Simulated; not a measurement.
# C3H10OSi (SMILES C[Si](C)(C)O): what the fields show

Input

```
crystal:
  periodic: [false, false, false]
  atoms:
    - {symbol: C, position_ang: [-1.759877, 0.191157, 0.071547]}
    - {symbol: Si, position_ang: [0.089934, 0.200958, -0.204703]}
    - {symbol: C, position_ang: [0.959904, 0.370301, 1.442324]}
    - {symbol: C, position_ang: [0.639298, -1.339504, -1.093221]}
    - {symbol: O, position_ang: [0.516210, 1.448059, -1.213449]}
    - {symbol: H, position_ang: [-2.095926, 1.106041, 0.568336]}
    - {symbol: H, position_ang: [-2.057499, -0.651740, 0.701974]}
    - {symbol: H, position_ang: [-2.296746, 0.107885, -0.876869]}
    - {symbol: H, position_ang: [0.664525, 1.288053, 1.959263]}
    - {symbol: H, position_ang: [2.044777, 0.393480, 1.311289]}
    - {symbol: H, position_ang: [0.718266, -0.468673, 2.101282]}
    - {symbol: H, position_ang: [0.405104, -2.234431, -0.510605]}
    - {symbol: H, position_ang: [1.717688, -1.322699, -1.268860]}
    - {symbol: H, position_ang: [0.142189, -1.426988, -2.062387]}
    - {symbol: H, position_ang: [0.312155, 2.338100, -0.925931]}
basis:
  gaussian: {orbitals: def2-TZVPP}
hamiltonian: {xc: pbe0, dispersion: d4}
output: {orbitals: {seedname: orbitals}}
```

Launched as:

```sh
dft run in.yaml --threads 2 --pin off --events-out ev --progress --plain --max-ram 32768MiB --backend cpu
```

Geometry: PBE0-D4/def2-TZVP.

Theory: RKS PBE0-D4/def2-TZVPP.

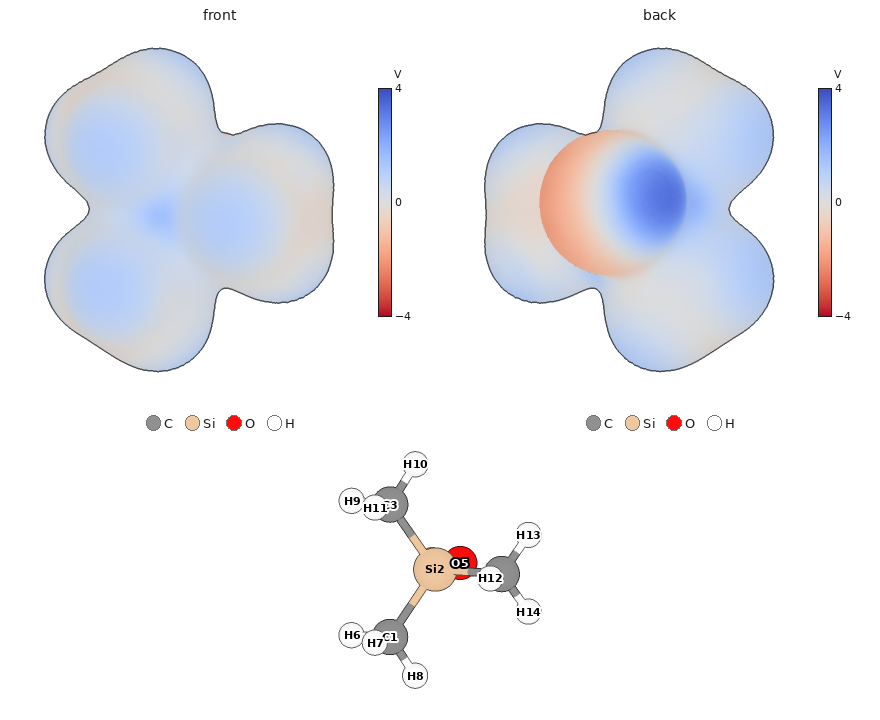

Figure 1. The electrostatic potential painted on the density surface at 0.004 e/bohr³, seen from the front and from behind; red is negative and blue positive. The bare structure is drawn below in the same view.

Describe the electrostatic potential map.

Answer. The most negative region (about −1.8 V, or −42 kcal/mol for a unit charge) lies over O5, the most positive (about +3.1 V, or +71 kcal/mol for a unit charge) over H15. O5 is a likely acceptor of a hydrogen bond.

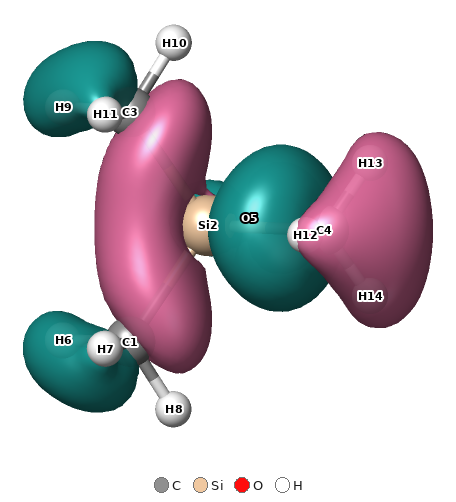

Figure 2. The HOMO−1 at ±0.1 Å⁻³ᐟ² (teal and pink are the two phases), seen at a tilt.

Where does this orbital lie, and at what energy?

Answer. Its weight (Hirshfeld) is mainly on C4 (about 30 %), Si2 (about 20 %), C1 (about 10 %), C3 (about 10 %) and O5 (about 10 %). Its energy is −8.33 eV.

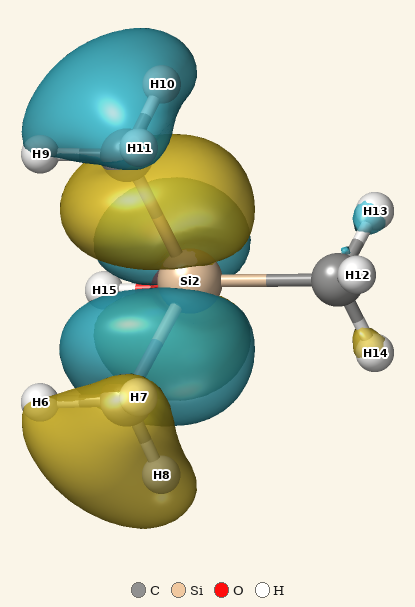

Figure 3. The HOMO at ±0.08 Å⁻³ᐟ² (yellow and cyan are the two phases), seen across its widest extent.

Where does this orbital lie, and at what energy?

Answer. By Hirshfeld shares it lies mainly on O5 (about 25 %), C1 (about 20 %), C3 (about 20 %) and Si2 (about 15 %). Its energy is −7.97 eV.

Timing: the PBE0-D4/def2-TZVPP single point behind this (15 atoms in its input) took 9 s (wall time) on 2 threads (processor not recorded). The program was a development build.
